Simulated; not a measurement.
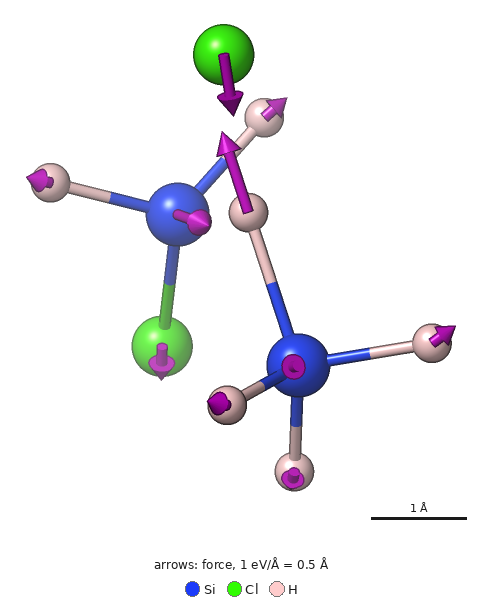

Starting geometry of Si2H6Cl2 with the computed forces as purple arrows. The picture is a ball-and-stick view, seen from a free direction.

The reaction that was planned forms Si1–Si7, Cl2–H6 and breaks Si1–Cl2, H6–Si7 (atoms numbered from 1 in input order).

Method: RKS PBE0-D4/def2-SVP.

Input file:
```yaml
crystal:
  periodic: [false, false, false]
  atoms:
    - {symbol: Si, position_ang: [-0.610800, -0.850400, -0.966700]}
    - {symbol: Cl, position_ang: [1.267500, -2.066600, 1.089300]}
    - {symbol: H, position_ang: [0.471000, -1.364800, -1.776900]}
    - {symbol: H, position_ang: [-1.473700, -1.739100, -0.220900]}
    - {symbol: Cl, position_ang: [-1.785900, 0.272900, -2.165100]}
    - {symbol: H, position_ang: [0.583200, -0.482100, 0.614900]}
    - {symbol: Si, position_ang: [0.357900, 1.193900, 0.732800]}
    - {symbol: H, position_ang: [-0.116800, 1.267100, 2.111000]}
    - {symbol: H, position_ang: [1.748400, 1.622200, 0.621900]}
    - {symbol: H, position_ang: [-0.440800, 2.146800, -0.040300]}
basis:
  gaussian: {orbitals: def2-SVP}
hamiltonian: {xc: pbe0, dispersion: d4}
relax: {f_tol: 0.04, max_steps: 150, escape_saddle: false, constraints: [{distance: [0, 6]}, {distance: [1, 5]}, {distance: [0, 1]}, {distance: [5, 6]}]}
```

Launched with:
```bash
dft run in.yaml --threads 4 --pin off --events-out ev --progress --plain --max-ram 9574MiB
```

**Is this structure relaxed? If not, where do the atoms go?**

It isn't relaxed: the largest force vector, on H6, is 1.81 eV/Å. The final displacements have little in common with the starting forces (cosine between the two patterns 0.27). The energy falls by 22.2 kJ/mol in 4 geometry steps. The largest force component left free by the constraints goes from 0.63 to 0.017 eV/Å. Cl2 moves most after the best rigid fit: 0.32 Å. Largest moves by element: Cl 0.32 Å, H 0.25 Å, Si 0.03 Å. Near-neighbour distances that change, for instance: Si1–H6 2.016 → 1.760 Å, Cl2–Si7 3.404 → 3.188 Å, Si1–Cl5 2.020 → 2.070 Å, Si1–H3 1.446 → 1.476 Å. Bond angles that change, for instance: H8–Si7–H10 106.8° → 111.7°, H6–Si7–H8 99.1° → 94.2°, H6–Si7–H10 132.8° → 128.0°.

Time and hardware: the PBE0-D4/def2-SVP run behind this (10 atoms in its input) needed 14 s of wall time on 4 threads of Arm Neoverse N1. The host was shared with other jobs. The program was a development build.
